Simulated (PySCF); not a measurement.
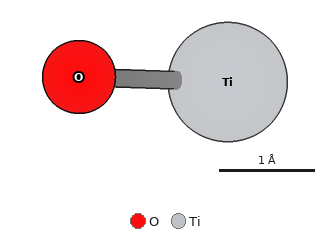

**Figure 1.** The input geometry (ball-and-stick view, seen at a tilt). Sticks mark near contacts. Bond lengths as drawn: O–Ti 1.84 Å.

## TiO (charge +1): single-point calculation

The run: single-point calculation of TiO, charge +1, multiplicity 4. Method and program: UKS LDA/def2-TZVPP (PySCF 2.14.0).

The geometry comes from this level: PBE0-D4/def2-TZVPP.

Input:
```python
import json, numpy as np
from pyscf import gto, scf, dft, mp, cc, lib
mol = gto.M(atom="""
O      0.000116    -0.000552    -0.083879
Ti    -0.000175     0.000011     1.760271
""", basis='def2-TZVPP', charge=1, spin=3, verbose=3, max_memory=4000)
def mean_field(mol):
    mf = dft.UKS(mol, xc='lda,pw')
    mf.grids.level = 3
    mf.conv_tol = 1e-9; mf.chkfile = None; mf.max_cycle = 100
    return mf
last = {}
def solved(mol):
    mf = mean_field(mol); mf.kernel(last.get('dm'))
    if not mf.converged: mf = mf.newton().run(mf.mo_coeff, mf.mo_occ).undo_soscf()
    for _ in range(2 if mol.verbose or not last else 0):   # follow an internal instability downhill
        mo, _, stable, _ = mf.stability(return_status=True)
        if stable: break
        mf.kernel(mf.make_rdm1(mo, mf.mo_occ))
        if not mf.converged: mf = mf.newton().run(mf.mo_coeff, mf.mo_occ).undo_soscf()
    assert mf.converged
    last['dm'] = mf.make_rdm1()
    return mf
out = {}
def energy(mol, gradient=False):
    mf = out['mf'] = solved(mol)
    e = mf.e_tot
    out.update(e=e, ref=mf.e_tot)
    if not gradient: return e
    return e, mf.nuc_grad_method().kernel()
print('Total energy: %.8f Eh' % energy(mol))
mf = out.pop('mf')
out['s2'] = mf.spin_square()[0]
out['dipole'] = mf.dip_moment(unit='Debye').tolist()
out['x'] = mol.atom_coords(unit='angstrom').tolist()
json.dump(out, open('result.json', 'w'))
```

Machine: 2 threads of Arm Neoverse N1, 98 GiB of memory available, shared host.

Command:
```bash
OMP_NUM_THREADS=2 python input.py
```

What the program printed:
```
WARN: HOMO -0.184123779419933 >= LUMO -0.416869182349879
WARN: HOMO -0.406980228956635 >= LUMO -0.41915101901305
WARN: HOMO -0.354155151768936 >= LUMO -0.445582423739718
WARN: HOMO -0.419195975506249 >= LUMO -0.516379915300808
WARN: HOMO -0.391037415735535 >= LUMO -0.510400110076848
WARN: HOMO -0.386955124338795 >= LUMO -0.506966323101342
WARN: HOMO -0.381621434447836 >= LUMO -0.503627463321075
WARN: HOMO -0.38548873274572 >= LUMO -0.50458547829239
WARN: HOMO -0.386855393718134 >= LUMO -0.504425204085338
WARN: HOMO -0.3876207596894 >= LUMO -0.504918074087178
WARN: HOMO -0.387984202710269 >= LUMO -0.505021021828046
WARN: HOMO -0.388171577282014 >= LUMO -0.505045288479128
WARN: HOMO -0.388240180840636 >= LUMO -0.505080245941686
WARN: HOMO -0.388212242568234 >= LUMO -0.505071254167896
WARN: HOMO -0.388212056539893 >= LUMO -0.505070812614866
WARN: HOMO -0.388212805844628 >= LUMO -0.505069841047562
converged SCF energy = -921.727877291291  <S^2> = 3.751423  2S+1 = 4.0007114
<class 'pyscf.dft.uks.UKS'> wavefunction is stable in the internal stability analysis
Total energy: -921.72787729 Eh
WARN: System has nonzero charge 1; the dipole moment is origin-dependent.
Location of origin: [0. 0. 0.]
Dipole moment(X, Y, Z, Debye): -0.00127,  0.00089, 11.19702
```

Key numbers:

| quantity | value |
| --- | --- |
| outcome | converged |
| total energy | −25081.4933 eV |
| ⟨S²⟩ | 3.751 |
| SCF solution under orbital rotations | stable |
| wall time | 11 s (CPU time 20 s) |
| peak memory | 1.4 GiB |
